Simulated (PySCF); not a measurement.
# C4H8ClFSi2: what the fields show

| atom | x (Å) | y (Å) | z (Å) |
| --- | --- | --- | --- |
| C | -2.0986 | 1.9831 | 0.8432 |
| C | -1.9170 | 0.8219 | 0.5888 |
| Si | -1.6684 | -0.9725 | 0.2210 |
| C | 0.1281 | -1.3971 | 0.7806 |
| F | 0.2556 | -2.7957 | 0.7272 |
| Si | 1.5938 | -0.6689 | -0.2127 |
| C | 1.4536 | 1.2346 | -0.1687 |
| Cl | 1.4604 | 1.7744 | 1.5308 |
| H | -2.2429 | 3.0013 | 1.0677 |
| H | -2.6083 | -1.7785 | 1.0045 |
| H | -1.7922 | -1.2106 | -1.2210 |
| H | 0.2421 | -1.1498 | 1.8422 |
| H | 1.4998 | -1.0917 | -1.6140 |
| H | 2.8634 | -1.0723 | 0.3926 |
| H | 0.5299 | 1.6067 | -0.6047 |
| H | 2.2932 | 1.7242 | -0.6540 |

Geometry: GFN2-xTB.

These are results of B3LYP/def2-SVPD, SCF density, gas phase (PySCF), not measurements.

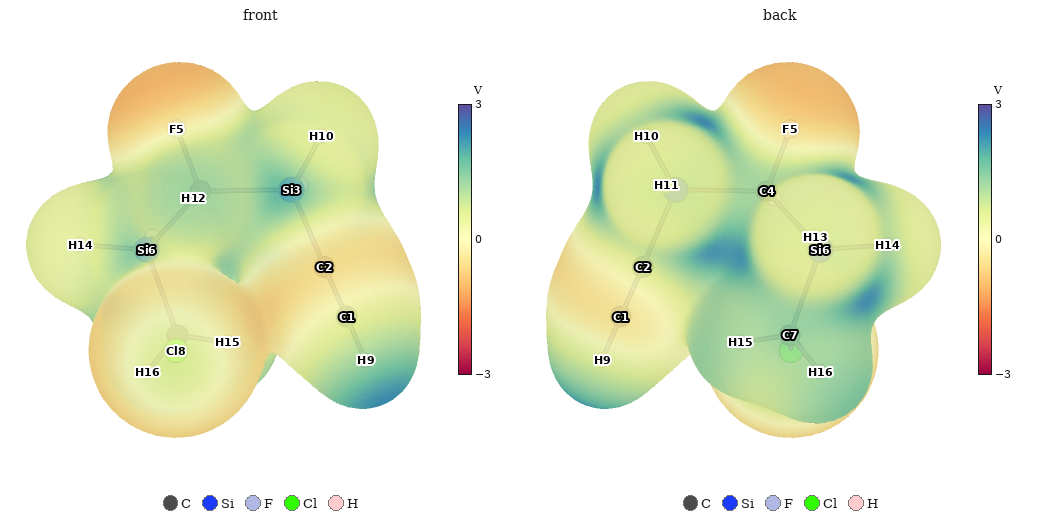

Figure 1. The molecular electrostatic potential painted on the density surface at 0.004 e/bohr³, seen from the front and from behind; red is negative and blue positive.

> Where is the surface potential most negative and most positive?

The most negative region (about −1.0 V) lies over F5, the most positive (about +2.3 V) over Si3, Si6 and H9. Cl8 shows a σ-hole: about +0.6 V at the tip opposite its bond, against about −0.3 V on its flanks.

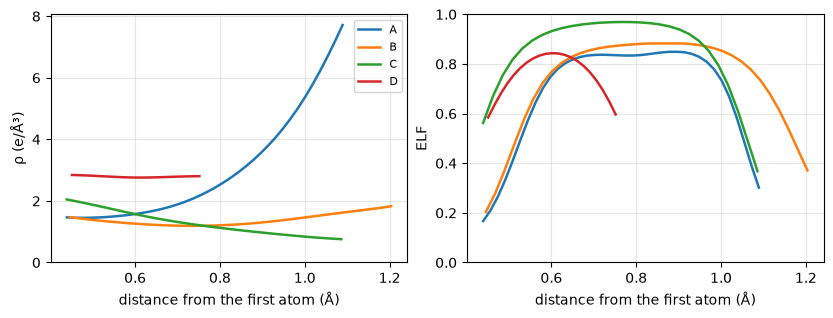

Figure 2. Electron density and ELF along straight lines between neighbouring atoms. The curves leave out the atomic cores.

> Which curve belongs to which contact (C–C, C–Cl, C–F and C–Si)? The first atom named is at distance zero.

Curve A: C–F (1.41 Å): ρ is about 1.9 e/Å³ halfway, with its minimum of 1.5 e/Å³ about 0.5 Å from C; the ELF peaks at about 0.85 between the atoms; a shared but strongly polarised pair. Curve B: C–Cl (1.78 Å): ρ at the midpoint is about 1.3 e/Å³; the ELF peaks at about 0.90 between the atoms; a covalent bond. Curve C: C–Si (1.85 Å): ρ is about 0.94 e/Å³ halfway; the ELF peaks at about 0.95 between the atoms, as expected for a covalent bond. Curve D: C–C (1.20 Å): the density is about 2.8 e/Å³ at the midpoint; the ELF peaks at about 0.85 between the atoms: a multiple bond.

Time and hardware: the TDDFT B3LYP/def2-SVPD run behind this (16 atoms in its input) took 1.7 min on one thread of Arm Neoverse N1, with a peak memory of 0.98 GiB. The host was shared with other jobs, which can slow a run.
